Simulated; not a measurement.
# CH5NSSi: molecular dynamics, part 2 of 2

Purpose: to follow the molecule's vibrations and see whether its bonds hold. The start is relaxed first. Runs: 242 steps of 0.5 fs at constant energy, with velocities drawn for 3000 K; 250 steps of 0.25 fs under a Langevin thermostat at 300 K. SMILES of the start: S[SiH]1CN1.

UKS PBE0/STO-3G. Earlier steps stand in the parts before.

### Step 9. The log goes on: dynamics from the start

Output, continued, shortened:

```text
md step   123: t =    30.75 fs  T =    91.4 K  F+E_penalty+E_count = -21067.16367775 eV  E_kin = 0.106385 eV  (23 SCF iters)
[...]
md step   155: t =    38.75 fs  T =   164.5 K  F+E_penalty+E_count = -21067.25617203 eV  E_kin = 0.191407 eV  (22 SCF iters)
[...]
md step   187: t =    46.75 fs  T =    85.7 K  F+E_penalty+E_count = -21067.16077186 eV  E_kin = 0.099681 eV  (22 SCF iters)
[...]
md step   219: t =    54.75 fs  T =   181.9 K  F+E_penalty+E_count = -21067.26659297 eV  E_kin = 0.211627 eV  (21 SCF iters)
[...]
md step   249: t =    62.25 fs  T =   119.2 K  F+E_penalty+E_count = -21067.20946688 eV  E_kin = 0.138684 eV  (20 SCF iters)
[...]
md step   250: t =    62.50 fs  T =   121.3 K  F+E_penalty+E_count = -21067.21109844 eV  E_kin = 0.141166 eV  (25 SCF iters)
Total energy: -21067.21111452 eV, -774.2057285899 hartree
Atom 0 at    -0.594316     1.047653    -2.159996 Å, force    -0.277814    -0.040532    -0.085086 eV/Å
Atom 1 at     0.361062     0.678542    -0.322541 Å, force     0.473762     1.117299    -0.203159 eV/Å
Atom 2 at     0.394291    -0.864620     0.574702 Å, force    -0.255495    -2.459524     0.551973 eV/Å
Atom 3 at    -0.581274     0.192125     1.108470 Å, force    -0.665565    -0.034161    -0.222031 eV/Å
Atom 4 at    -1.681263     0.256331    -1.930406 Å, force     0.336444     0.126690     0.118148 eV/Å
Atom 5 at     1.505514     1.548612    -0.113857 Å, force    -0.179109    -0.083541    -0.176460 eV/Å
Atom 6 at    -0.215552    -1.733221     0.181271 Å, force     0.955268     0.746345     0.446341 eV/Å
Atom 7 at     1.253846    -1.227563     1.205671 Å, force    -0.848488     0.513061    -0.572552 eV/Å
Atom 8 at    -0.234665     0.599075     2.013515 Å, force     0.460996     0.114363     0.142826 eV/Å
Dipole moment:     0.243928     0.050917     0.014822 e Å
```

Wall time 8.6 min (1 thread of Arm Neoverse V2, shared host); peak memory 0.12 GiB.

### Step 10. Frames and traces

The trajectory, every 18 steps (energies from step 0):

```tsv
time (fs)	T (K)	potential energy change (meV/atom)
0.0	267	0.0
4.5	172	11.0
9.0	100	20.5
13.5	109	19.9
18.0	152	14.0
22.5	132	16.5
27.0	73	23.6
31.5	78	21.8
36.0	146	12.1
40.5	143	12.6
45.0	122	15.2
49.5	137	13.3
54.0	162	10.4
58.5	172	10.7
62.5	121	14.9
```

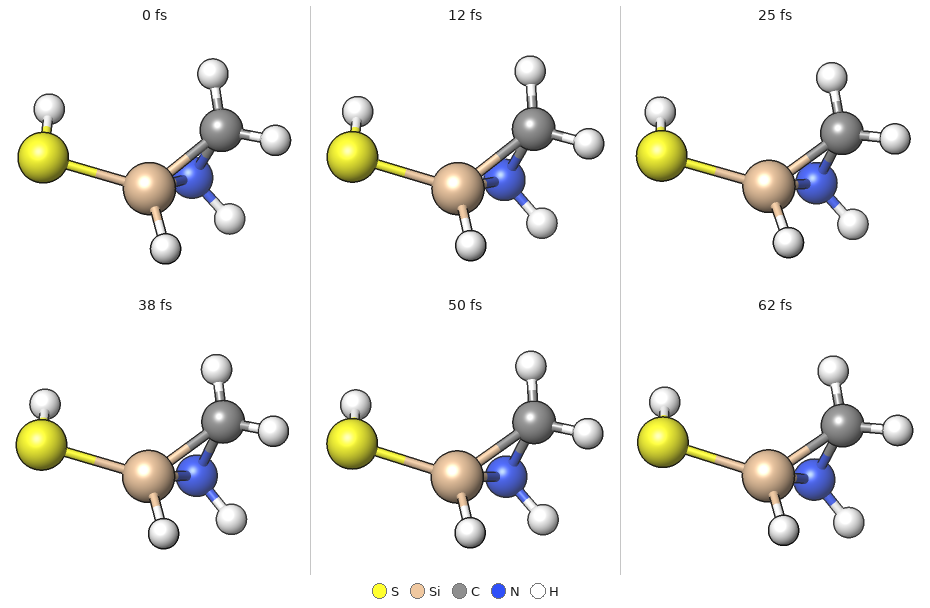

Six frames of the run, seen from a chosen angle. Sticks join atoms within a bonding distance in each frame.

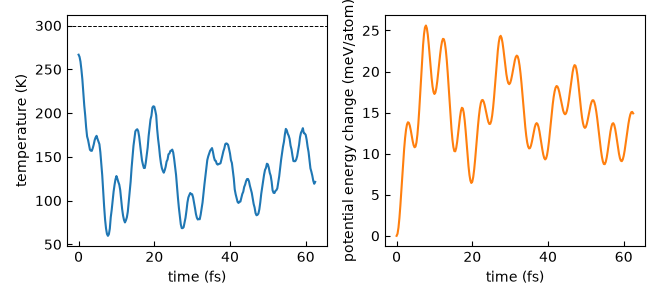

Traces against time; each panel has its own scale. The dashed line is the set temperature.

### Step 11. Frames from the trajectory

Positions (Å) and forces (eV/Å):

```xyz
9
time_fs=7.8 T=60 dE=0.2305
S    -0.567    1.125   -2.178   -0.636   -0.602    0.169
Si    0.313    0.715   -0.320   -0.035   -1.905    0.371
C     0.390   -1.002    0.473   -0.649    3.356   -0.392
N    -0.700    0.003    1.005    0.079   -0.159   -0.815
H    -1.538    0.176   -1.969    0.357    0.464   -0.262
H     1.373    1.659   -0.089    0.192   -0.015    0.284
H    -0.067   -1.899    0.154   -0.703   -1.346   -1.180
H     1.162   -1.223    1.170    1.198   -0.161    0.909
H    -0.274    0.366    1.888    0.197    0.367    0.915
9
time_fs=15.5 T=182 dE=0.0926
S    -0.568    1.122   -2.191    0.036    0.093    0.058
Si    0.302    0.705   -0.322    0.546   -1.232    0.332
C     0.381   -0.984    0.497    0.130    1.777   -0.557
N    -0.664    0.019    1.036   -0.699    0.124   -0.471
H    -1.573    0.239   -2.034   -0.171   -0.155    0.026
H     1.414    1.618   -0.086   -0.265   -0.236    0.096
H    -0.063   -1.888    0.079   -0.096   -0.170   -0.115
H     1.197   -1.181    1.189    0.338   -0.325    0.061
H    -0.252    0.407    1.920    0.181    0.124    0.570
9
time_fs=23.5 T=147 dE=0.1389
S    -0.571    1.116   -2.201    0.417    0.319    0.193
Si    0.300    0.674   -0.319    0.231    0.923   -0.345
C     0.389   -0.911    0.498    0.654   -2.807   -0.265
N    -0.647    0.045    1.071   -0.688    0.216    0.186
H    -1.623    0.289   -2.092   -0.244   -0.325    0.229
H     1.419    1.527   -0.011   -0.023    0.244   -0.146
H    -0.075   -1.810   -0.018    0.451    0.992    0.918
H     1.264   -1.231    1.129   -0.868    0.407   -0.561
H    -0.257    0.417    1.988    0.071    0.030   -0.207
9
time_fs=31.2 T=80 dE=0.1926
S    -0.569    1.110   -2.207   -0.211   -0.376    0.572
Si    0.307    0.659   -0.318   -0.240    1.891   -0.708
C     0.412   -0.895    0.489   -0.598   -3.025    0.838
N    -0.657    0.074    1.107    0.638    0.019    0.211
H    -1.646    0.279   -2.045    0.418    0.247    0.030
H     1.409    1.524   -0.003    0.124    0.282   -0.166
H    -0.148   -1.769    0.049    0.853    0.691    0.482
H     1.293   -1.237    1.093   -0.848    0.401   -0.424
H    -0.212    0.465    2.015   -0.137   -0.130   -0.833
9
time_fs=39.0 T=165 dE=0.0852
S    -0.571    1.100   -2.205   -0.187   -0.367    0.592
Si    0.318    0.680   -0.324   -0.103   -0.074   -0.011
C     0.400   -0.945    0.515   -0.465    1.539    0.155
N    -0.650    0.095    1.124    1.087    0.057   -0.377
H    -1.628    0.280   -1.950    0.139    0.148   -0.169
H     1.417    1.601   -0.078   -0.152   -0.230   -0.004
H    -0.103   -1.827    0.147   -0.218   -0.470   -0.285
H     1.272   -1.173    1.119    0.246   -0.235    0.353
H    -0.093    0.548    1.935   -0.349   -0.368   -0.255
9
time_fs=47.0 T=83 dE=0.1871
S    -0.573    1.086   -2.193    0.109    0.094    0.094
Si    0.326    0.700   -0.334    0.002   -1.539    0.483
C     0.375   -0.954    0.555    0.368    2.778   -0.712
N    -0.611    0.111    1.117   -0.159    0.278   -0.296
H    -1.626    0.300   -1.917   -0.380   -0.240   -0.047
H     1.418    1.612   -0.136    0.215    0.019    0.158
H    -0.048   -1.864    0.214   -1.133   -1.107   -0.746
H     1.194   -1.176    1.199    1.194   -0.182    0.771
H    -0.036    0.547    1.902   -0.217   -0.100    0.294
9
time_fs=54.8 T=182 dE=0.0787
S    -0.581    1.069   -2.175   -0.233    0.100   -0.246
Si    0.338    0.697   -0.334    0.636   -0.712    0.829
C     0.377   -0.913    0.579    0.314    0.222   -0.669
N    -0.581    0.143    1.106   -1.111    0.192   -0.231
H    -1.661    0.290   -1.938    0.002   -0.059    0.070
H     1.457    1.589   -0.123   -0.019   -0.065   -0.047
H    -0.158   -1.790    0.197    0.126   -0.124   -0.017
H     1.198   -1.177    1.256    0.090   -0.119   -0.239
H    -0.119    0.496    1.973    0.197    0.565    0.549
9
time_fs=62.5 T=121 dE=0.1342
S    -0.594    1.048   -2.160   -0.278   -0.041   -0.085
Si    0.361    0.678   -0.323    0.474    1.117   -0.203
C     0.394   -0.865    0.575   -0.256   -2.459    0.552
N    -0.581    0.192    1.109   -0.666   -0.034   -0.222
H    -1.681    0.256   -1.930    0.336    0.127    0.118
H     1.506    1.549   -0.114   -0.179   -0.084   -0.176
H    -0.216   -1.733    0.181    0.955    0.746    0.446
H     1.254   -1.228    1.206   -0.849    0.513   -0.573
H    -0.235    0.599    2.014    0.461    0.114    0.143
```

Reading of run 2. Against a set 300 K the second half averages 133 K with a spread of 28 K; 14 meV/atom has gone into potential energy, and a thermostat that acts over some 1000 fs has not made it up in 62 fs. The bonding pattern survives the run.

### Step 12. Results

This closing draws on all 2 parts.

| quantity | value |
| --- | --- |
| relaxation of the start | 12 moves, 1.673 eV lower |
| run 1: length | 242 steps of 0.5 fs |
| run 1: temperature, first and last step | 3000 and 1770 K |
| run 1: temperature, second half | mean 1618 K, from 1153 to 1982 K |
| run 1: potential energy, second half | +140 meV/atom from this run's first step |
| run 1: largest change of the total energy | 2.26 meV/atom |
| run 1: bonds formed or broken | 0 |
| run 2: length | 250 steps of 0.25 fs |
| run 2: temperature, first and last step | 267 and 121 K |
| run 2: temperature, second half | mean 133 K, from 78 to 183 K |
| run 2: potential energy, second half | +14 meV/atom from this run's first step |
| run 2: bonds formed or broken | 0 |

What this shows: Mean temperatures of the second halves: 1618 K, 133 K. No bond formed or broke in any run. 62 fs on 9 atoms is far too short and small for converged averages. The nuclei move classically, without zero-point motion, which matters most for hydrogen. In so small a basis the energies are only a sketch.
